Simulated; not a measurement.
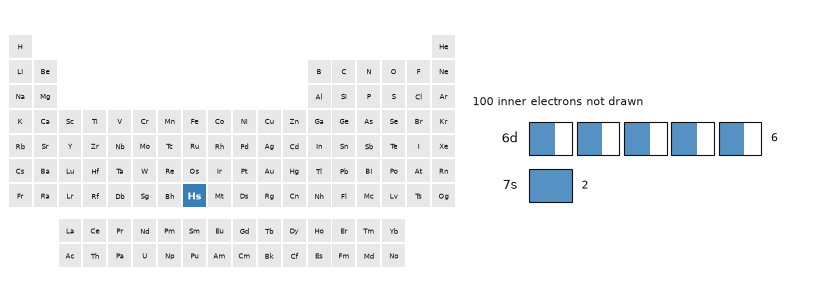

*Left, the place of hassium in the periodic table; right, the outer shells as the input fills them: a box for each of the 2l + 1 orbitals, shaded by the share of the shell that is filled, with the electron count at the right.*

Atomic calculation, with input and output: Hs

System: atomic hassium (Hs) in the configuration [Rn] 5f14 6d6 7s2 (high spin).
Method: scalar-relativistic Kohn-Sham, PBE, spin-polarised, spherical densities, finite nucleus (the in-house radial solver).

### The input
```
Z 108
configuration [Rn] 5f14 6d6 7s2
relativity scalar-relativistic
functional pbe,pbe
spin polarised
nucleus finite rms 5.9666 fm
c 137.035999084
mesh_step 0.005
max_iterations 81
```

Energies in input and log are in hartree, lengths in bohr (the nuclear radius in fm).

The run was one of a batch that the task file lists, launched with:
```bash
python <driver script> task.json out
```

### Log
```
1s      1   1.0000       -6398.96042737
2s      1   1.0000       -1279.49243068
2p      1   3.0000        -985.90471534
3s      1   1.0000        -339.17960761
3p      1   3.0000        -260.38526309
3d      1   5.0000        -208.69681557
4s      1   1.0000         -94.63672511
4p      1   3.0000         -69.09521291
4d      1   5.0000         -49.40443665
4f      1   7.0000         -30.56207058
5s      1   1.0000         -23.43757983
5p      1   3.0000         -15.04278031
5d      1   5.0000          -8.01621490
5f      1   7.0000          -1.57832110
6s      1   1.0000          -3.85198871
6p      1   3.0000          -1.75466462
6d      1   5.0000          -0.21995266
7s      1   1.0000          -0.30656574
1s      2   1.0000       -6398.96053239
2s      2   1.0000       -1279.48882691
2p      2   3.0000        -985.90141086
3s      2   1.0000        -339.17839535
3p      2   3.0000        -260.38402037
3d      2   5.0000        -208.69436933
4s      2   1.0000         -94.63381984
4p      2   3.0000         -69.09263546
4d      2   5.0000         -49.40132528
4f      2   7.0000         -30.55911152
5s      2   1.0000         -23.43039768
5p      2   3.0000         -15.03666152
5d      2   5.0000          -8.01034445
5f      2   7.0000          -1.56357929
6s      2   1.0000          -3.82062671
6p      2   3.0000          -1.69315864
6d      2   1.0000          -0.14202533
7s      2   1.0000          -0.24489858
Etot -42525.22394494803
Ekin 54615.186336005136
Encl -111841.2393121742
Eh 15337.267265990398
Exc -636.4382347693589
err 1.5576797047919244e-08
it 15
```

### Outcome

```tsv
quantity	value
outcome	converged
total energy	−42525.2239 hartree
kinetic energy	54615.1863 hartree
electron–nucleus energy	−111841.2393 hartree
Hartree energy	15337.2673 hartree
exchange–correlation energy	−636.438235 hartree
radius at density 0.001 e/bohr³	4.62 bohr
SCF iterations	15
hardware	1 thread of Intel Xeon, 163 GiB of memory available, shared host
```

### What is odd here

A numerical setting was moved from its usual value: mesh step h = 0.005. The program ran to the end, and its total energy equals that of the same run with the usual input (−42525.22394 hartree) within 10⁻⁵ hartree, so the oddity leaves no trace in it.

Time and hardware: of two timed runs behind this, the shorter needed 0.31 s of wall time and the longer 0.5 s, on one thread of Intel Xeon 6975P-C. The machines were shared, so the times are rough.
